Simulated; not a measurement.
# Electron bands of As

A single layer of As with a hexagonal cell, 1.4 Å from its lowest to its highest nuclei, with a = 3.580 Å in the plane. These bands were calculated with the PBE functional (a plane-wave cutoff of 420 eV and 6 × 6 × 1 k-points). Dots are the computed points. Zero is the top of the valence band.

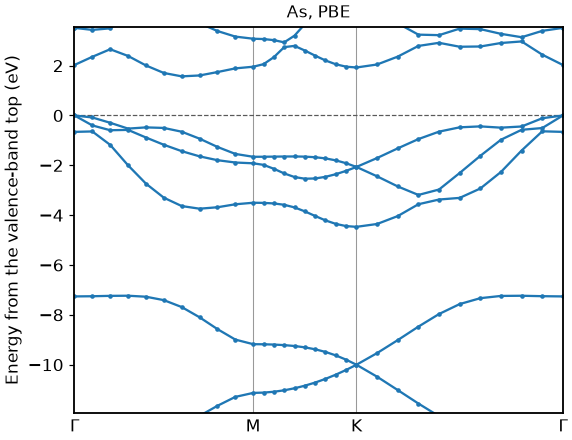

On the lines shown, the highest filled state is at Γ, the lowest empty one between M and Γ (about 40 % of the way from M). The gap between them is 1.57 eV and indirect; the smallest vertical gap is 2.02 eV, at Γ. The top valence bands (3 of them) reach down to −4.5 eV. Gaps from PBE tend to fall short of measured ones, often by a third or more. The run leaves out spin–orbit coupling, which splits some of these bands by up to a few tenths of an eV.

| point | highest filled (eV) | lowest empty (eV) | difference (eV) |
| --- | --- | --- | --- |
| Γ | 0.00 | 2.02 | 2.02 |
| M | −1.66 | 1.96 | 3.61 |
| K | −2.07 | 1.92 | 3.99 |

The run (SCF and bands, PBE, As, 2 atoms, k-mesh 6×6×1, cutoff 420 eV) took 1.8 s on 4 threads of Arm Neoverse V1, shared host.
